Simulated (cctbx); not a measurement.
# Bonding in the diffraction of CuCl

CuCl, hexagonal, space group P6₃mc (No. 186); a = 3.853 Å and c = 6.287 Å. Static structure factors of the conventional cell, from a density by PBE in GPAW (a 450 eV cutoff and 6 × 6 × 3 k-points), are set against those of free spherical atoms at the same places. The cell and the atoms were relaxed with PBE first. The right panel gives the relative changes of the structure factors for X-rays and for electrons, without the weakest reflections.

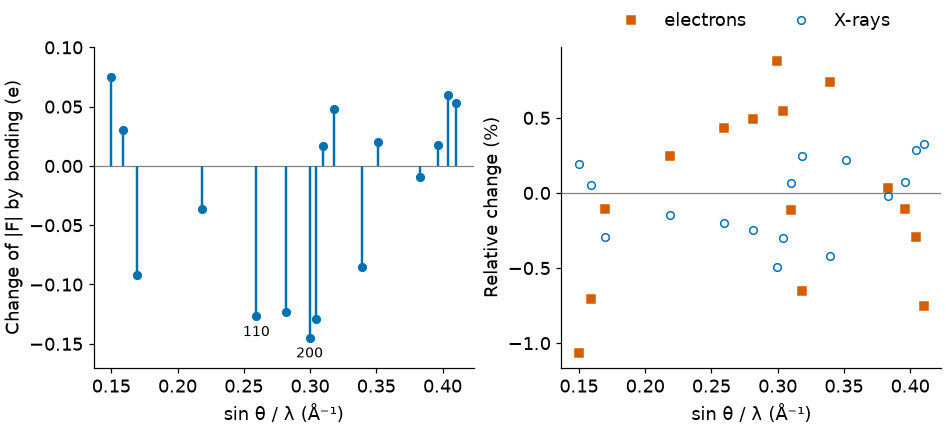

Among the reflections shown the largest change is on 200: |F| goes from 29.35 to 29.21 e, a change of −0.5 %. Electrons feel the nuclei and the electrons together, and at low angles the two nearly cancel, so the same change of density weighs more: for electrons the structure factor of 100 changes by −1.1 %, for X-rays by 0.2 %.

This is not the usual form of CuCl, which has the space group F4̄3m.

Unless a measurement is named, the values are calculated.

Wall times in the study that this comes from, which may hold more runs than are used here (CuCl), on shared hosts:

| program | run | level | atoms | k-mesh | cutoff | hardware | wall time |
| --- | --- | --- | --- | --- | --- | --- | --- |
| GPAW | SCF and density | PBE | 4 | 6×6×3 | 450 eV | 4 MPI ranks of Arm Neoverse N1 | 11 s |
| cctbx | structure factors | – | – | – | – | 1 thread of Arm Neoverse N1 | 0.42 s |

Each time is that of one step. Some steps read the files of earlier runs, which need not all be listed here.
